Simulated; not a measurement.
AsH3OSi

```xyz
6

O     0.7401   -1.0696    0.1156
Si   -0.2629   -0.0233   -0.6755
As   -0.2304   -0.3264    1.5727
H    -1.3156   -0.6354   -1.5178
H     0.3874    1.1336   -1.3325
H     0.7236    0.8569    1.7912
```

Geometry: PBE0-D4/def2-TZVP.

The calculation used RKS PBE0-D4/def2-TZVPP.

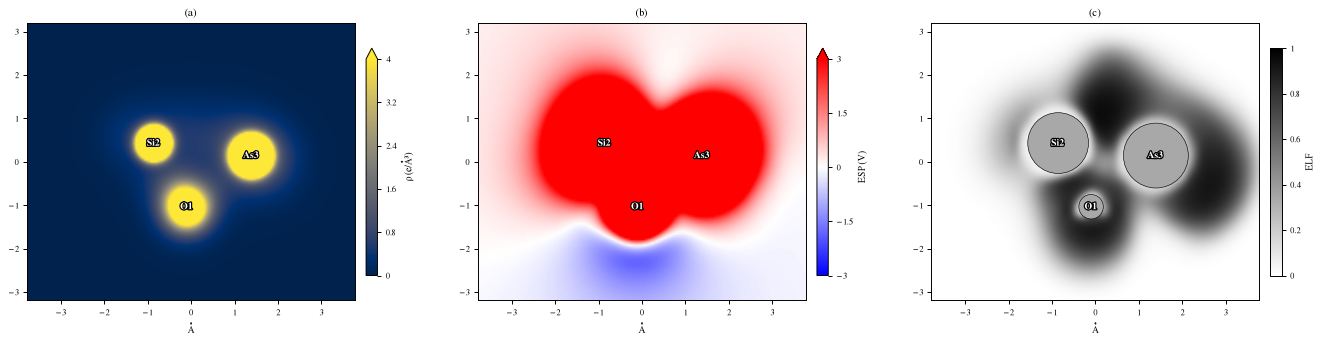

Figure 1. (a) electron density; (b) molecular electrostatic potential; (c) ELF on the plane of atoms O1, Si2 and As3. Grey discs cover the atomic cores in the ELF map.

### Read the bonding off the picture.

- The section cuts through O, Si and As sites.
- Si–O (1.65 Å): ρ is about 1.2 e/Å³ halfway; the ELF peaks at about 0.85 between the atoms, as expected for a shared but strongly polarised pair.
- As–O (1.90 Å): ρ at the midpoint is about 0.84 e/Å³; the ELF peaks at about 0.75 in the valence shell of O, 0.6 Å from its nucleus, and is about 0.45 at the midpoint.
- Si–As (2.27 Å): ρ at the midpoint is about 0.61 e/Å³; the ELF peaks at about 0.65 between the atoms.
- The ELF also peaks beside O1 and As3, away from the bonds: lone-pair regions.
- In this plane, outside the dense part of the molecule, the potential is most negative (−1.8 V) near O1.

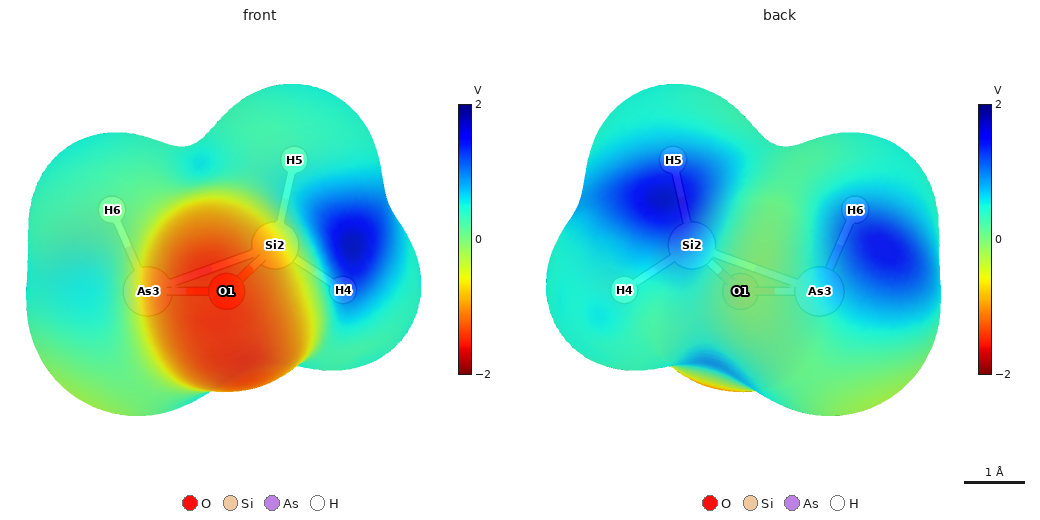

Figure 2. The electrostatic potential painted on the density surface at 0.002 e/bohr³, seen from the front and from behind; red is negative and blue positive.

### Which sites attract a positive test charge, and which a negative one?

A positive charge is drawn to the negative regions and a negative charge to the positive ones. The most negative region (about −1.5 V) lies over O1, the most positive (about +1.7 V) over Si2. O1 is a likely acceptor of a hydrogen bond.

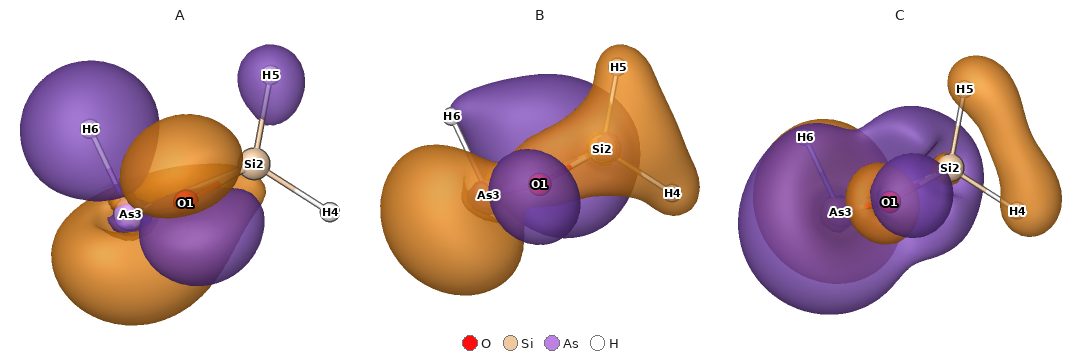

Figure 3. Three frontier orbitals at ±0.08 Å⁻³ᐟ² (orange and purple are the two phases), in no order.

### Order the three orbitals by energy and name them.

A is the HOMO−1 (−8.07 eV). It lies mainly on As3 (about 40 %), O1 (about 35 %) and H6 (about 15 %). B is the HOMO (−7.16 eV). It lies mainly on As3 (about 50 %), Si2 (about 25 %) and O1 (about 15 %). C is the LUMO (−1.27 eV). Its weight (Hirshfeld) is mainly on As3 (about 60 %), O1 (about 15 %) and Si2 (about 15 %).

### What is the HOMO–LUMO gap?

5.89 eV between the orbital energies.

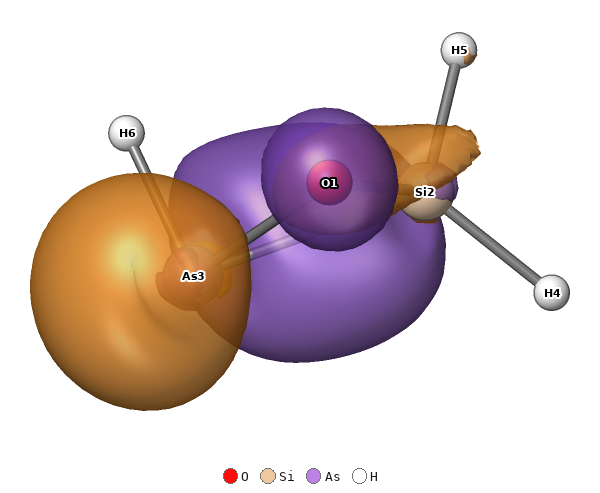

Figure 4. The HOMO at ±0.15 Å⁻³ᐟ² (orange and purple are the two phases), seen at a tilt.

### What is the character of this orbital?

By Hirshfeld shares it lies mainly on As3 (about 50 %), Si2 (about 25 %) and O1 (about 15 %). Its energy is −7.16 eV.

The PBE0-D4/def2-TZVPP single point behind this (6 atoms in its input) took 2.4 s on 2 threads of Arm Neoverse V1. Command: `dft run in.yaml --threads 2 --pin off --events-out ev --progress --plain --max-ram 4352MiB`. The host was shared, so the time is rough. The program was a development build.
